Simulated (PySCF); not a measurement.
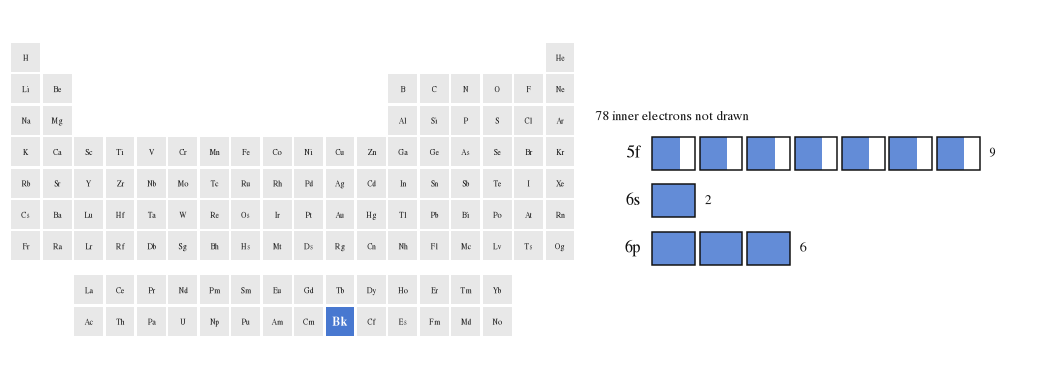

*Left, the place of berkelium in the periodic table; right, the outer shells of the nominal configuration: a box for each of the 2l + 1 orbitals, shaded by the share of the shell that is filled, with the electron count at the right.*

# Atomic calculation for Bk²⁺

- system: Bk²⁺, configuration 1s2 2s2 2p6 3s2 3p6 3d10 4s2 4p6 4d10 4f14 5s2 5p6 5d10 5f9 6s2 6p6, multiplicity 6.
- method: unrestricted M06-2X, cc-pVDZ-X2C, spin-free X2C-1e, Gaussian nucleus (PySCF)

**Summary**

- outcome: converged
- total energy: −32080.8399 hartree
- ⟨S²⟩: 8.758
- ⟨L²⟩: 24.01
- SCF iterations: 7
- hardware: 1 CPU thread, shared host
- CPU time: 9.8 s (integrals apart)

**Notes**

Radii and densities are those of the two-component orbitals, without the picture-change correction, so the innermost s shells come out slightly too small (about 1 % for 1s near Z = 40, more for heavier atoms). ⟨L²⟩ departs from that of the intended term, so the determinant mixes terms.

**Input file**
```python
from pyscf import gto, scf, dft, mp, cc
import basis_set_exchange as bse
mol = gto.M(atom="Bk 0 0 0", charge=2, spin=5, symmetry="D2h",
            basis=gto.basis.parse(bse.get_basis("cc-pVDZ-X2C", elements=["Bk"], fmt="nwchem")),
            nucmod="G")
mf = dft.UKS(mol, xc="M062X").sfx2c1e()
mf.irrep_nelec = {'Ag': (12, 12), 'B1g': (3, 3), 'B2g': (3, 3), 'B3g': (3, 3), 'Au': (2, 1), 'B1u': (9, 7), 'B2u': (9, 9), 'B3u': (9, 7)}
mf.kernel()
```

The script is an equivalent of what the driver set up; the driver started from orbitals of its own, so the log can be shorter than this script's would be, and it computed the properties (radii, ⟨L²⟩, response) afterwards. It held the occupations shell by shell, which the script's counts by irreducible representation don't always enforce.

**Output (extracts)**
```
damping factor = 0
level_shift factor = 0
DIIS = <class 'pyscf.scf.diis.CDIIS'>
diis_start_cycle = 1
diis_space = 10
diis_damp = 0
SCF conv_tol = 1e-09
SCF conv_tol_grad = None
number electrons alpha = 50  beta = 45
XC functionals = M062X
    Y. Zhao and D. G. Truhlar.,  Theor. Chem. Acc. 120, 215 (2008)
    Y. Zhao and D. G. Truhlar.,  Theor. Chem. Acc. 120, 215 (2008)
cycle= 1 E= -32080.8394972498  delta_E= -0.0164  |g|= 0.0467  |ddm|= 0.289
cycle= 2 E= -32080.839748974  delta_E= -0.000252  |g|= 0.0308  |ddm|= 0.0883
cycle= 3 E= -32080.8398738774  delta_E= -0.000125  |g|= 0.0124  |ddm|= 0.0234
cycle= 4 E= -32080.8398993961  delta_E= -2.55e-05  |g|= 0.000957  |ddm|= 0.0133
cycle= 5 E= -32080.839899763  delta_E= -3.67e-07  |g|= 9.8e-05  |ddm|= 0.00188
cycle= 6 E= -32080.8398997724  delta_E= -9.37e-09  |g|= 2.09e-05  |ddm|= 0.000323
cycle= 7 E= -32080.8398997726  delta_E= -2.58e-10  |g|= 3.23e-06  |ddm|= 4.62e-05
converged SCF energy = -32080.8398997726  <S^2> = 8.7577322  2S+1 = 6.0025768
```

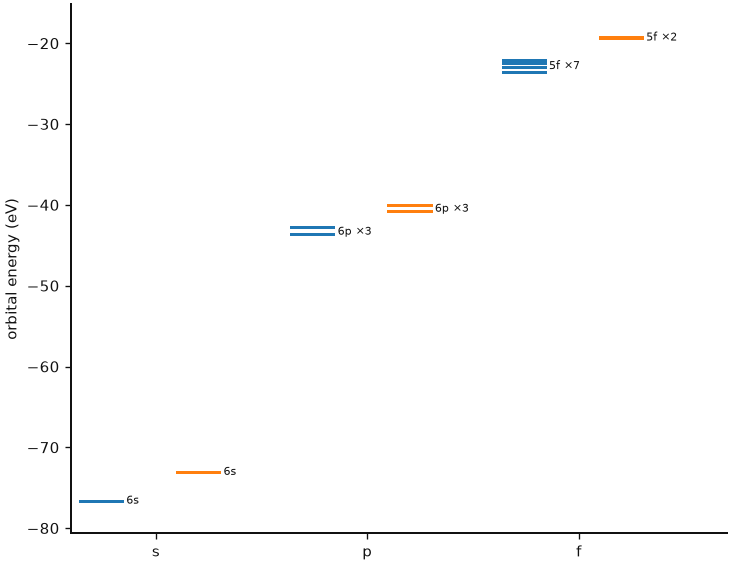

*Orbital energies of the mean field, from the top down to −76.6 eV, by angular momentum, α spin at the left of each column and β at the right; ×n counts the orbitals under one label.*

The highest filled orbital is 5f β at −19.2 eV, the lowest empty one s β at −13.5 eV.

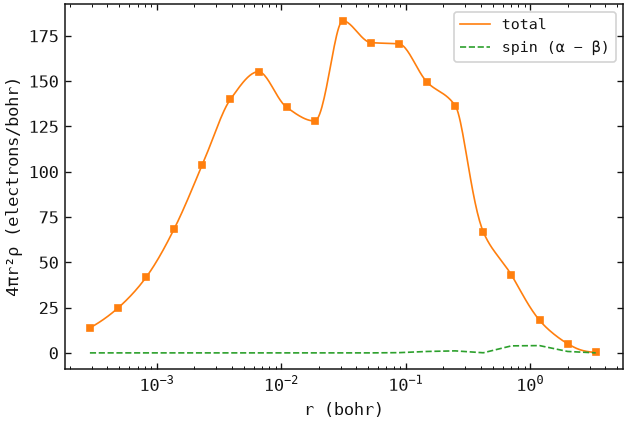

*Spherically averaged radial density 4πr²ρ of the mean field and its spin part; markers are the stored points, which are sparse, and the line is a monotone interpolation between them.*

The largest stored value is 183 electrons/bohr at r = 0.031 bohr. Root-mean-square radii of the shells: 5s 0.637, 5p 0.718, 5d 0.846, 5f 1.35, 6s 1.42, 6p 1.76 bohr.
